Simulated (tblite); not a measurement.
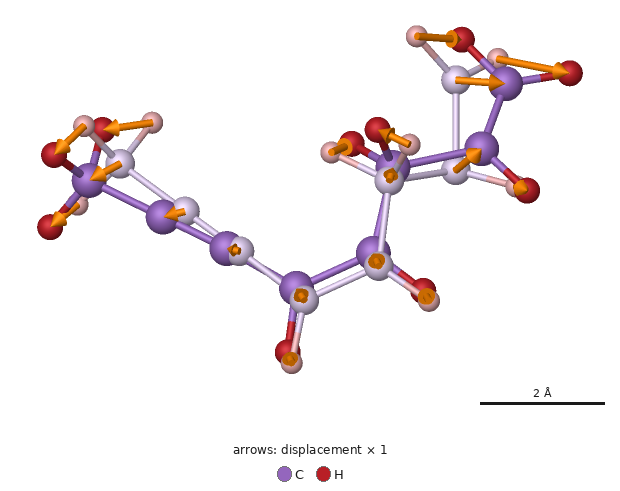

A relaxation of C8H10 (charge +1, multiplicity 2). The starting structure is drawn faded, the final one solid; orange arrows show the displacements, at their true length. The two geometries are superimposed by the best rigid fit.

A ball-and-stick model, seen at a tilt.

Theory: GFN2-xTB geometry optimisation, gas phase (tblite 0.8.0). 

Q: Atoms of which element are displaced furthest, and by how much?

A: Hydrogen: up to 1.40 Å, against 0.82 Å for carbon.

Q: What did the optimiser do to the structure, and how much energy did it gain?

A: The atom that moves furthest after the best rigid fit is an H atom (1.40 Å). By element the largest moves are H 1.40 Å, C 0.82 Å. Near-neighbour distances that change, for instance: C–C 1.496 → 1.333 Å, C–C 1.455 → 1.383 Å, C–C 1.468 → 1.418 Å, C–H 1.120 → 1.081 Å. Bond angles that change, for instance: C–C–C 106.0° → 122.7°, C–C–H 109.1° → 120.5°, C–C–H 107.2° → 116.8°. Among other motions, groups turn about C–C by about 35°. Over 110 geometry steps the energy falls by 2.216 eV.

Time and hardware: the GFN2-xTB geometry optimisation behind this (18 atoms in its input) needed 0.56 s of wall time on one thread of Arm Neoverse V2, with a peak memory of 0.18 GiB. The host was shared with other jobs.
